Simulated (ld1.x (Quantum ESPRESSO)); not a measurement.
# Tin: generating and testing an ultrasoft potential

Aim: build the potential from the settings below, then test how well it stands in for the atom: other configurations, scattering, ghost states and the plane-wave cutoff that it needs.

The numbers are computed with ld1.x (Quantum ESPRESSO) 7.5 (LDA (PZ), fully relativistic, spin-unpolarised reference atom).

### 1 Starting point

The settings as typed:

| Item | Value |
| --- | --- |
| element | tin (Sn, Z = 50) |
| type | ultrasoft |
| frozen core | [Kr] 4d10 |
| valence charge | 4 |
| reference configuration | 5s2 5p2 |
| partial waves | 5s (bound): rcut 1.70, rcutus 2.05 bohr; 5s channel at 1.9 Ry: rcut 1.70, rcutus 2.05 bohr; 5p (bound): rcut 1.80, rcutus 2.10 bohr; 5p channel at 2.3 Ry: rcut 1.80, rcutus 2.10 bohr; 5d channel at -0.15 Ry: rcut 2.25, rcutus 2.40 bohr; 5d channel at 2.25 Ry: rcut 2.25, rcutus 2.40 bohr |
| local potential | all-electron potential smoothed inside 1.70 bohr (lloc = -1) |
| core correction | not asked for |
| augmentation charge | built from norm-conserving waves at rcut, not smoothed further |

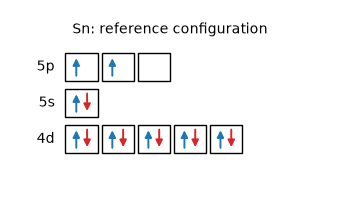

The outer shells as boxes. The arrows follow Hund's rule for the drawing; the calculation itself is spin-unpolarised.

An earlier all-electron run gives the scale for the radii.

All-electron outer shells of the reference configuration (LDA (PZ), scalar-relativistic, ld1.x):

```
shell  level (eV)  outermost node (bohr)  outermost maximum (bohr)
   4p      -89.56                   0.41                      0.79
   4d      -25.90                   0.39                      0.88
   5s      -10.81                   0.98                      2.01
   5p       -3.87                   1.09                      2.55
```

### 2 Generation

Sn.in

```
 &input
   title='Sn', zed=50., rel=2, dft='PZ', iswitch=3,
   config='[Kr] 4d10 5s2 5p2 5d-2', rel_dist='average',
   nld=5, rlderiv=2.60, eminld=-3.0, emaxld=5.0, deld=0.02
 /
 &inputp
   pseudotype=3, tm=.true., lloc=-1, rcloc=1.70,
   nlcc=.false.,
   file_pseudopw='Sn.UPF', file_wfcaegen='ae.wfc', file_wfcncgen='nc.wfc', file_beta='beta', file_chi='chi', file_wfcusgen='us.wfc'
 /
6
5S  1  0   2.00   0.00  1.70  2.05  0.0
5S  1  0   0.00   1.90  1.70  2.05  0.0
5P  2  1   2.00   0.00  1.80  2.10  0.0
5P  2  1   0.00   2.30  1.80  2.10  0.0
5D  3  2  -2.00  -0.15  2.25  2.40  0.0
5D  3  2  -2.00   2.25  2.25  2.40  0.0
 &test
   configts(1)='5s2 5p2'
 /
```

Command:

```console
$ ld1.x < Sn.in > Sn.out
```

What the program wrote to Sn.out (without the banner and most projector matrices):

```text
     Program LD1 v.7.5
     --------------------------- All-electron run ----------------------------

     Sn
     dirac relativistic calculation

     atomic number is 50.00
     dft =PZ   lsd =0 sic =0 latt =0  beta=0.20 tr2=1.0E-14
     Exchange-correlation= PZ
                           (   1   1   0   0   0   0   0)
     mesh =1243 r(mesh) = 100.78374 a.u. xmin = -7.00 dx = 0.01250
     1 Ry =  13.60569312 eV, c = 137.03599908

     n l j   nl                  e(Ry)          e(Ha)          e(eV)
     Spin orbit split results
     1 0 0.5 1S 1( 2.00)     -2128.6003     -1064.3001    -28961.0819
     2 0 0.5 2S 1( 2.00)      -321.3159      -160.6579     -4371.7251
     2 1 0.5 2P 1( 2.00)      -300.3002      -150.1501     -4085.7927
     2 1 1.5 2P 1( 4.00)      -283.3730      -141.6865     -3855.4861
     3 0 0.5 3S 1( 2.00)       -61.9693       -30.9846      -843.1351
     3 1 0.5 3P 1( 2.00)       -53.4199       -26.7100      -726.8149
     3 1 1.5 3P 1( 4.00)       -50.3295       -25.1648      -684.7681
     4 0 0.5 4S 1( 2.00)        -9.8155        -4.9078      -133.5467
     4 1 0.5 4P 1( 2.00)        -6.9670        -3.4835       -94.7912
     4 1 1.5 4P 1( 4.00)        -6.4044        -3.2022       -87.1368
     3 2 1.5 3D 1( 4.00)       -35.1611       -17.5805      -478.3908
     3 2 2.5 3D 1( 6.00)       -34.5224       -17.2612      -469.7017
     4 2 1.5 4D 1( 4.00)        -1.9482        -0.9741       -26.5066
     4 2 2.5 4D 1( 6.00)        -1.8711        -0.9356       -25.4576
     5 0 0.5 5S 1( 2.00)        -0.7942        -0.3971       -10.8062
     5 1 0.5 5P 1( 0.67)        -0.3083        -0.1541        -4.1944
     5 1 1.5 5P 1( 1.33)        -0.2741        -0.1371        -3.7296
     Averaged results
     1 0     1S 1( 2.00)     -2128.6003     -1064.3001    -28961.0819
     2 0     2S 1( 2.00)      -321.3159      -160.6579     -4371.7251
     2 1     2P 1( 6.00)      -289.0154      -144.5077     -3932.2550
     3 0     3S 1( 2.00)       -61.9693       -30.9846      -843.1351
     3 1     3P 1( 6.00)       -51.3597       -25.6798      -698.7837
     4 0     4S 1( 2.00)        -9.8155        -4.9078      -133.5467
     4 1     4P 1( 6.00)        -6.5920        -3.2960       -89.6883
     3 2     3D 1(10.00)       -34.7779       -17.3889      -473.1773
     4 2     4D 1(10.00)        -1.9019        -0.9510       -25.8772
     5 0     5S 1( 2.00)        -0.7942        -0.3971       -10.8062
     5 1     5P 1( 2.00)        -0.2855        -0.1428        -3.8845

     final scf error:  5.9E-15 reached in  35 iterations

     Etot =  -12347.324791 Ry,   -6173.662395 Ha, -167993.911990 eV

     Ekin =   12998.343089 Ry,    6499.171545 Ha,  176851.467180 eV
     Encl =  -29983.463337 Ry,  -14991.731668 Ha, -407945.800921 eV
     Eh   =    4957.422695 Ry,    2478.711348 Ha,   67449.171869 eV
     Exc  =    -319.627238 Ry,    -159.813619 Ha,   -4348.750118 eV

     normalization and overlap integrals

     s(1S/1S) =  1.000000  <r> =   0.0291  <r2> =    0.0011  r(max) =   0.0188
     s(2S/2S) =  1.000000  <r> =   0.1252  <r2> =    0.0185  r(max) =   0.1068
     s(2P/2P) =  1.000000  <r> =   0.1058  <r2> =    0.0138  r(max) =   0.0821
     s(2P/2P) =  1.000000  <r> =   0.1112  <r2> =    0.0151  r(max) =   0.0863
     s(3S/3S) =  1.000000  <r> =   0.3397  <r2> =    0.1320  r(max) =   0.3090
     s(3P/3P) =  1.000000  <r> =   0.3303  <r2> =    0.1268  r(max) =   0.2939
     s(3P/3P) =  1.000000  <r> =   0.3415  <r2> =    0.1354  r(max) =   0.3051
     s(4S/4S) =  1.000000  <r> =   0.8183  <r2> =    0.7586  r(max) =   0.7412
     s(4P/4P) =  1.000000  <r> =   0.8653  <r2> =    0.8566  r(max) =   0.7695
     s(4P/4P) =  1.000000  <r> =   0.8956  <r2> =    0.9179  r(max) =   0.7989
     s(3D/3D) =  1.000000  <r> =   0.3127  <r2> =    0.1162  r(max) =   0.2498
     s(3D/3D) =  1.000000  <r> =   0.3163  <r2> =    0.1187  r(max) =   0.2530
     s(4D/4D) =  1.000000  <r> =   1.0924  <r2> =    1.4217  r(max) =   0.8829
     s(4D/4D) =  1.000000  <r> =   1.1075  <r2> =    1.4624  r(max) =   0.8940
     s(5S/5S) =  1.000000  <r> =   2.3844  <r2> =    6.5020  r(max) =   2.0147
     s(5P/5P) =  1.000000  <r> =   3.1149  <r2> =   11.3639  r(max) =   2.4608
     s(5P/5P) =  1.000000  <r> =   3.2724  <r2> =   12.5510  r(max) =   2.5869

     ------------------------ End of All-electron run ------------------------

     --------------------- Generating US pseudopotential ---------------------

      Generating local potential from pseudized AE potential:
      Matching radius rcloc =   1.7000

      Local pseudo, rcloc= 1.713 Estimated cut-off energy=     8.51 Ry

     Fully relativistic calculation: |psi|^2

     Wfc 5S LC norm =  0.99992694 SC norm =  0.00007053 missing  0.00000253

     Wfc 5P LC norm =  0.99995832 SC norm =  0.00004149 missing  0.00000019

     Wfc 5P LC norm =  0.99996242 SC norm =  0.00003285 missing  0.00000474

      Wfc   5S  rcut= 1.713  Using Troullier-Martins method
      Wfc-us  5S rcutus= 2.040  Estimated cut-off energy=    10.75 Ry

      Wfc   5S  rcut= 1.713  Using Troullier-Martins method
      Wfc-us  5S rcutus= 2.040  Estimated cut-off energy=    15.83 Ry

      Wfc   5P  rcut= 1.800  Using Troullier-Martins method
      Wfc-us  5P rcutus= 2.092  Estimated cut-off energy=    16.54 Ry

      Wfc   5P  rcut= 1.800  Using Troullier-Martins method
      Wfc-us  5P rcutus= 2.092  Estimated cut-off energy=    16.36 Ry

      Wfc   5P  rcut= 1.800  Using Troullier-Martins method
      Wfc-us  5P rcutus= 2.092  Estimated cut-off energy=    21.16 Ry

      Wfc   5P  rcut= 1.800  Using Troullier-Martins method
      Wfc-us  5P rcutus= 2.092  Estimated cut-off energy=    20.54 Ry

      Wfc   5D  rcut= 2.255  Using Troullier-Martins method
      Wfc-us  5D rcutus= 2.370  Estimated cut-off energy=    17.67 Ry

      Wfc   5D  rcut= 2.255  Using Troullier-Martins method
      Wfc-us  5D rcutus= 2.370  Estimated cut-off energy=    17.61 Ry

      Wfc   5D  rcut= 2.255  Using Troullier-Martins method
      Wfc-us  5D rcutus= 2.370  Estimated cut-off energy=    20.57 Ry

      Wfc   5D  rcut= 2.255  Using Troullier-Martins method
      Wfc-us  5D rcutus= 2.370  Estimated cut-off energy=    20.49 Ry

     ------------------- End of pseudopotential generation -------------------

     [... the all-electron block is printed once more ...]


     Computing logarithmic derivative in   2.60321
     Computing logarithmic derivative in   2.60321
     Computing the partial wave expansion
     R is outside the sphere for l=    0 j= 0.50
     R is outside the sphere for l=    0 j= 0.50
     R is outside the sphere for l=    1 j= 0.50
     R is outside the sphere for l=    1 j= 0.50
     R is outside the sphere for l=    1 j= 1.50
     R is outside the sphere for l=    1 j= 1.50
     R is outside the sphere for l=    2 j= 1.50
     R is outside the sphere for l=    2 j= 1.50
     R is outside the sphere for l=    2 j= 2.50
     R is outside the sphere for l=    2 j= 2.50

     ---------------------- Testing the pseudopotential ----------------------

     Sn
     dirac relativistic calculation

     atomic number is 50.00   valence charge is  4.00
     dft =PZ   lsd =0 sic =0 latt =0  beta=0.20 tr2=1.0E-14
     mesh =1243 r(mesh) = 100.78374 xmin = -7.00 dx = 0.01250

     n l  j  nl             e AE (Ry)       e PS (Ry)    De AE-PS (Ry)
     1 0 0.5 5S   1( 2.00)       -0.79424       -0.79424        0.00000
     2 1 0.5 5P   1( 0.67)       -0.30828       -0.30828       -0.00000
     2 1 1.5 5P   1( 1.33)       -0.27412       -0.27412        0.00000

     eps = 1.7E-15  iter =  3

     Etot =  -12347.324791 Ry,   -6173.662395 Ha, -167993.911990 eV
     Etotps =    -6.818135 Ry,      -3.409068 Ha,     -92.765457 eV

     Ekin =       2.037276 Ry,       1.018638 Ha,      27.718551 eV
     Encl =     -14.638876 Ry,      -7.319438 Ha,    -199.172055 eV
     Ehrt =       5.182118 Ry,       2.591059 Ha,      70.506311 eV
     Ecxc =      -1.732951 Ry,      -0.866475 Ha,     -23.577994 eV
     Epseu=       2.334297 Ry,       1.167149 Ha,      31.759730 eV

     ---------------------- End of pseudopotential test ----------------------
```

Run time: 2.5 s. Hardware: 1 thread, shared host. (Generation and the later configuration tests together.)

(Part 1 of 2 ends here.)
